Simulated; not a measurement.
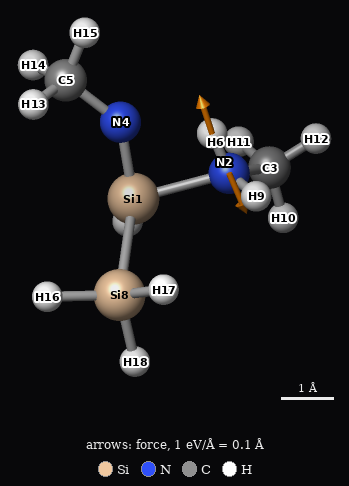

Starting geometry of C2H12N2Si2 (started from a transition state, displaced along its imaginary mode) with the computed forces as orange arrows. A ball-and-stick model, seen at a tilt.

Level of theory: RKS PBE0-D4/def2-TZVP. Set-up: force threshold 0.005 eV/Å; at most 200 steps.

> Is this structure relaxed? If not, where do the atoms go?

It isn't relaxed: the largest force vector, on an N atom, is 9.18 eV/Å. The final displacements have little in common with the starting forces (cosine between the two patterns −0.01). An H atom moves most after the best rigid fit: 1.28 Å. By element the largest moves are H 1.28 Å, N 0.68 Å, C 0.65 Å, Si 0.44 Å. Among the contacts that change: H–N 0.896 → 1.020 Å, N–Si 1.941 → 1.997 Å, N–Si 1.611 → 1.593 Å, C–N 1.405 → 1.422 Å. Bond angles that change, for instance: N–Si–N 84.4° → 104.4°, Si–N–H 82.8° → 99.2°, N–Si–H 100.4° → 92.0°. Among other motions, groups turn about N–Si by about 70°, C–N by about 50°, N–Si by about 40°. The energy falls by 0.701 eV in 79 accepted moves (90 points after the start). The largest force component goes from 6.9 to 0.0044 eV/Å. The line search rejected the trial steps at points 5, 18, 20, 28, 32, 34, 37, 44 and more of the run, counted from 0. The run took about 300 s of wall time on a shared GPU.

Hardware: one NVIDIA H100 GPU, with 2 threads of AMD EPYC 7R13. The host and GPU were shared with other jobs. The program was a development build.
